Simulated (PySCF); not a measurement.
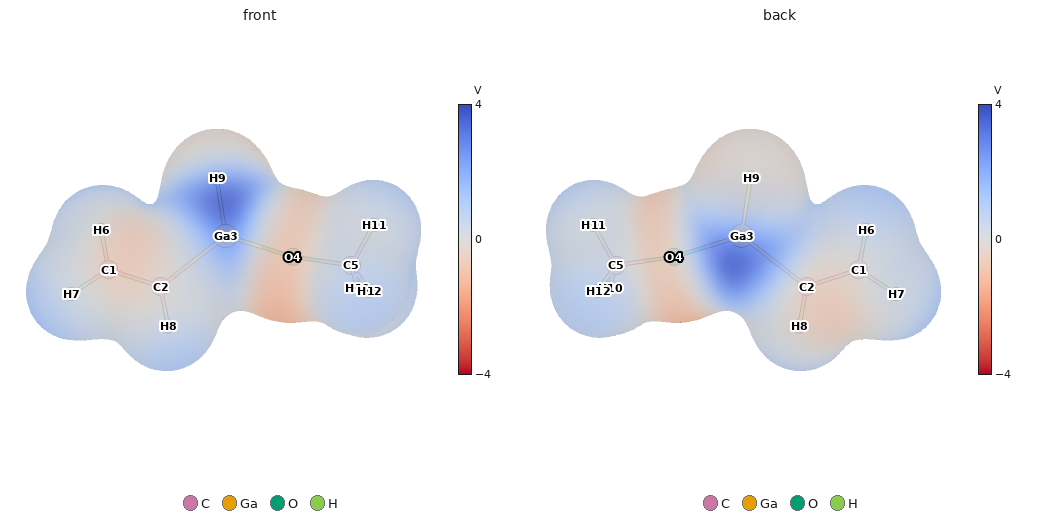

The picture shows: C₃H₇GaO. The molecular electrostatic potential painted on the density surface at 0.004 e/bohr³, seen from the front and from behind; red is negative and blue positive.

Geometry: GFN2-xTB.

Level of theory: wB97X-D/def2-SVPD, SCF density, gas phase (PySCF 2.14.0).

```xyz
12

C     2.9399   -0.0105   -0.0848
C     1.7294    0.5237   -0.0241
Ga    0.1498   -0.7169    0.0762
O    -1.4171   -0.0470    0.1571
C    -2.7848    0.2887    0.2489
H     3.0736   -1.0867   -0.0829
H     3.8469    0.5775   -0.1382
H     1.5942    1.6029   -0.0258
H     0.3061   -2.2785    0.0905
H    -2.8958    1.2091    0.8275
H    -3.3454   -0.5095    0.7401
H    -3.1956    0.4464   -0.7515
```

Question: Describe the electrostatic potential map.

Answer: The most negative region (about −1.1 V) lies over O4, the most positive (about +3.3 V) over Ga3. O4 is a likely acceptor of a hydrogen bond.

Question: What dipole moment does the calculation give?

Answer: Its dipole moment is 0.32 D.

Run time: the TDDFT wB97X-D/def2-SVPD run behind this (12 atoms in its input) took 28 s (wall time) on one thread of Arm Neoverse V1, with a peak memory of 0.75 GiB. The host was shared with other jobs.
